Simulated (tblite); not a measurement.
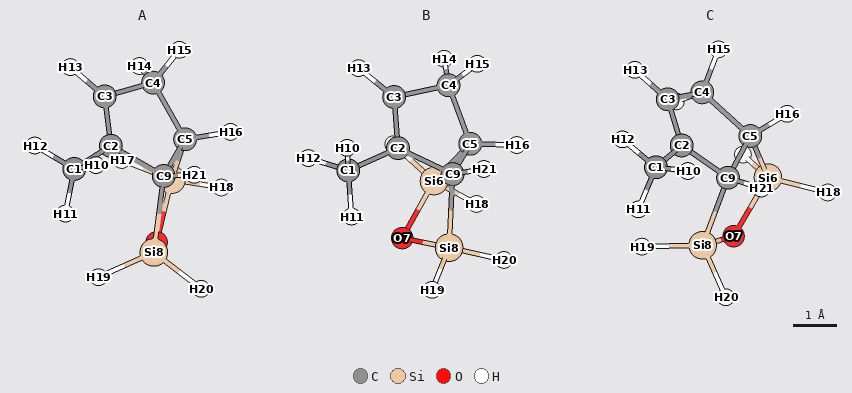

3 geometries from one relaxation of C$_{6}$H$_{12}$OSi$_{2}$, in shuffled order. Style: ball-and-stick. Shown from a free direction.

These are results of GFN2-xTB geometry optimisation, gas phase (tblite 0.8.0), not measurements. 

Q: Order the frames from highest to lowest energy.

A: B, A, C. They are steps 0, 82, 189, at +1.108 eV, +0.058 eV relative to the last. The largest move after the best rigid fit is that of H19, 2.60 Å. Largest moves by element: H 2.60 Å, O 1.26 Å, Si 1.19 Å, C 0.89 Å. Near-neighbour distances that change, for instance: Si6–O7 1.716 → 1.640 Å, O7–Si8 1.711 → 1.637 Å, Si8–C9 1.858 → 1.920 Å, C4–C5 1.496 → 1.544 Å. Among the angles between lasting bonds that change: Si6–O7–Si8 98.5° → 120.6°, C1–C2–C9 129.9° → 120.4°, C5–C9–Si8 99.1° → 108.4°. Among other motions, torsion angles change about Si8–C9 by about 80°, C4–C5 by about 65°, O7–Si8 by about 60°. The energy falls by 1.108 eV in 189 geometry steps. The run took 3.8 s on 1 thread of Intel(R) Xeon(R) Processor @ 2.70GHz, on a shared host.
